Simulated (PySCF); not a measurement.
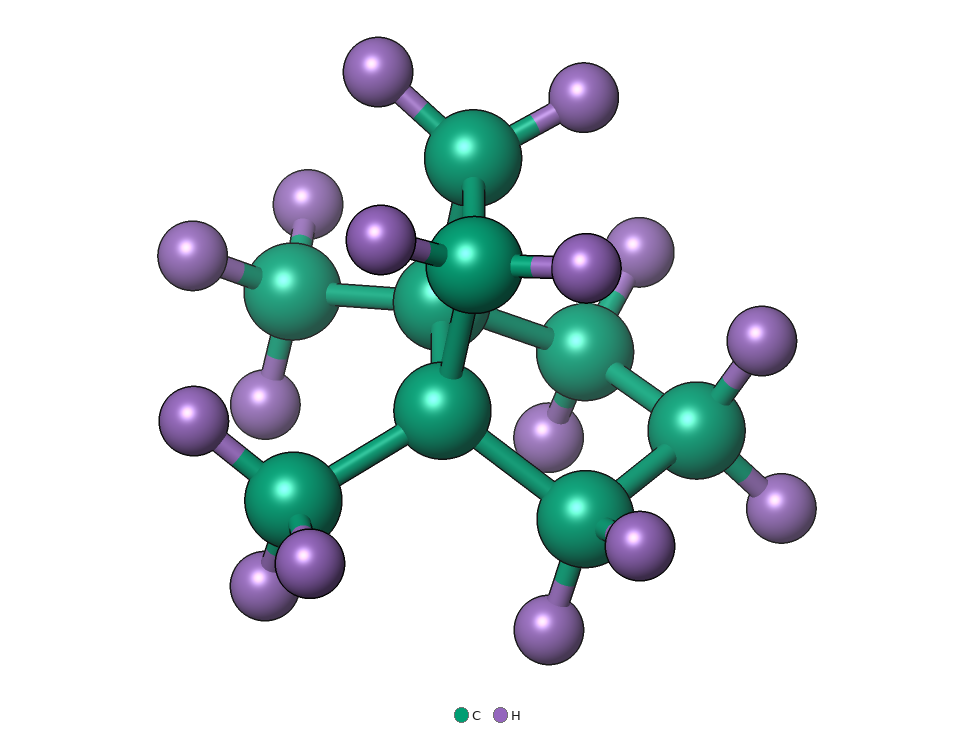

Computed geometry: GFN2-xTB optimisation. No frequency run is at hand to confirm it as a minimum. Method: PBE0/pcSseg-1, gas phase (PySCF 2.14.0).

What does the calculation give?

The species is C₉H₁₆ (`C[C@@]12CCC[C@]1(C)CC2`).
- dipole moment: 0.12 D
- HOMO energy (Kohn–Sham orbital): −7.80 eV
- LUMO energy (Kohn–Sham orbital): 1.41 eV
- HOMO–LUMO gap: 9.21 eV

Time and hardware: the PBE0/pcSseg-1 NMR shielding run behind this (25 atoms in its input) took 43 s on one thread (processor not recorded).
